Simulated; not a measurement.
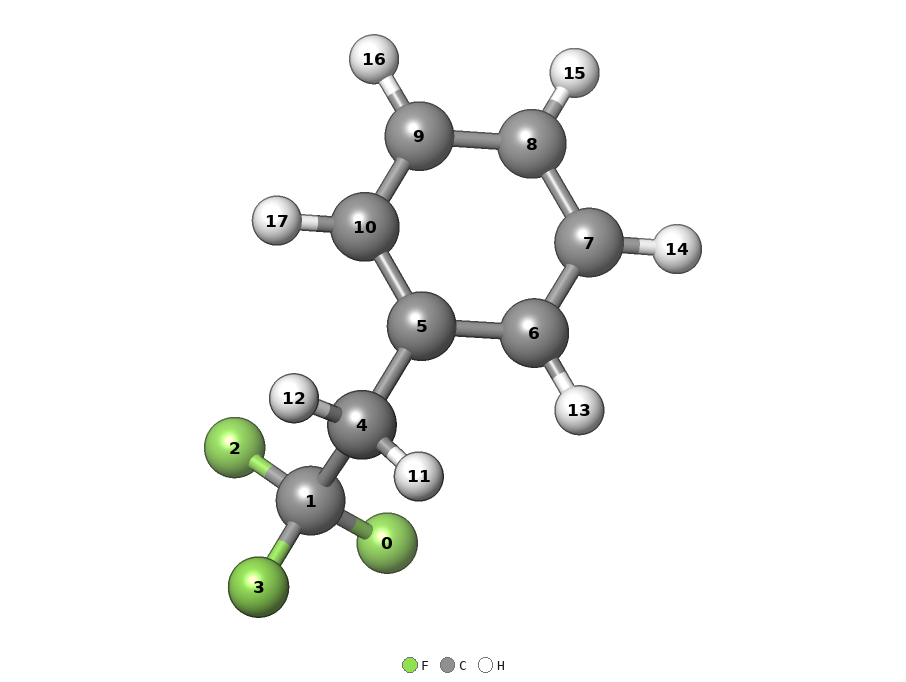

Starting geometry of the run. Atoms are numbered from 0, in the order of the input.

Input file:

```yaml
crystal:
  periodic: [false, false, false]
  atoms:
    - {symbol: F, position_ang: [1.206399, -1.213716, -2.245541]}
    - {symbol: C, position_ang: [1.915107, -0.265830, -1.620492]}
    - {symbol: F, position_ang: [2.608789, -0.865672, -0.645584]}
    - {symbol: F, position_ang: [2.805798, 0.209454, -2.504582]}
    - {symbol: C, position_ang: [1.039314, 0.847169, -1.094914]}
    - {symbol: C, position_ang: [0.019054, 0.379517, -0.099177]}
    - {symbol: C, position_ang: [-1.237458, -0.041383, -0.520249]}
    - {symbol: C, position_ang: [-2.174330, -0.491141, 0.396466]}
    - {symbol: C, position_ang: [-1.864233, -0.524460, 1.747657]}
    - {symbol: C, position_ang: [-0.613906, -0.105263, 2.176556]}
    - {symbol: C, position_ang: [0.320991, 0.344026, 1.257604]}
    - {symbol: H, position_ang: [0.562022, 1.304027, -1.964130]}
    - {symbol: H, position_ang: [1.709315, 1.588534, -0.654985]}
    - {symbol: H, position_ang: [-1.482949, -0.019030, -1.576618]}
    - {symbol: H, position_ang: [-3.150393, -0.815041, 0.054138]}
    - {symbol: H, position_ang: [-2.597036, -0.873793, 2.465758]}
    - {symbol: H, position_ang: [-0.365271, -0.126320, 3.231324]}
    - {symbol: H, position_ang: [1.298800, 0.668901, 1.596758]}
basis:
  gaussian: {orbitals: def2-SVP}
hamiltonian: {xc: {name: PBE}, dispersion: d4}
md: {timestep: 0.5 fs, n_steps: 50, ensemble: nvt_langevin, temperature: 1500, initial_velocities: maxwell_boltzmann, friction: 0.01, seed: 290}
```

It was started with:

```sh
dft run in.yaml --threads 4 --pin off --events-out ev --progress --plain --max-ram 66560MiB --backend cuda --devices 0, --max-vram 37GiB
```

Result (its end):

```
mean field -16528.42669176 eV, -607.4084775522 hartree, gradient 1.8e-5 eV, S^2 0.000000; 1 other end points of the search recorded, 0 dependent functions left out
the calculation of the forces begins
reference -16528.42672562 eV, -607.4084787965 hartree; 41, 41 occupied and 148, 148 virtual orbitals, 2114 factors
md step    50: t =    25.00 fs  T =  1208.1 K  F+E_penalty+E_count = -16528.91784855 eV  E_kin = 2.810889 eV  (57 SCF iters, 3 dispersion substeps)
Total energy: -16528.91788241 eV, -607.4265284757 hartree
Atom 0 at     1.189851    -1.282230    -2.460976 Å, force     2.554076     2.065551     0.951278 eV/Å
Atom 1 at     2.122262    -0.315215    -1.752730 Å, force    -5.707950    -0.578202     2.880134 eV/Å
Atom 2 at     2.768829    -0.976474    -0.816950 Å, force     0.104194    -1.417358     0.779874 eV/Å
Atom 3 at     3.016180     0.228649    -2.466268 Å, force     1.279376     1.071918    -2.942002 eV/Å
Atom 4 at     1.153547     0.822298    -1.020879 Å, force     0.730622    -2.654547     1.271778 eV/Å
Atom 5 at     0.013977     0.454257    -0.011516 Å, force    -0.228386    -2.011307    -0.609807 eV/Å
Atom 6 at    -1.224566    -0.163587    -0.567296 Å, force     3.718171     2.265828     1.121575 eV/Å
Atom 7 at    -2.190868    -0.560382     0.322917 Å, force    -2.476470    -0.762690    -0.097811 eV/Å
Atom 8 at    -1.974095    -0.542755     1.710047 Å, force    -0.365428    -0.504540    -1.104811 eV/Å
Atom 9 at    -0.746280    -0.074982     2.207690 Å, force    -1.939825    -0.726943     1.193768 eV/Å
Atom 10 at     0.263195     0.448327     1.431645 Å, force     0.534146     1.391505    -3.255981 eV/Å
Atom 11 at     0.946737     1.516382    -1.767919 Å, force    -1.417834     1.397920    -2.156548 eV/Å
Atom 12 at     1.871273     1.400654    -0.478183 Å, force     1.215529     0.518660     1.016382 eV/Å
Atom 13 at    -1.145713    -0.116365    -1.648967 Å, force    -0.980908    -0.470700    -0.559333 eV/Å
Atom 14 at    -3.239482    -0.890828     0.017856 Å, force     1.164549     0.163633    -0.155670 eV/Å
Atom 15 at    -2.815381    -0.985879     2.334268 Å, force     1.104737     0.659832    -0.187704 eV/Å
Atom 16 at    -0.882527    -0.214632     3.266235 Å, force     1.421689     0.557643     1.319984 eV/Å
Atom 17 at     1.182010     1.053849     1.697726 Å, force    -0.710285    -0.966204     0.534893 eV/Å
Dipole moment:    -0.059279     0.316001     0.153240 e Å
```

The run converged.

Time and hardware: the calculation behind this (18 atoms in its input) needed 84 s (wall time) on one NVIDIA H100 GPU, with 4 threads of AMD EPYC 7R13. The host and GPU were shared, and the program was a development build.
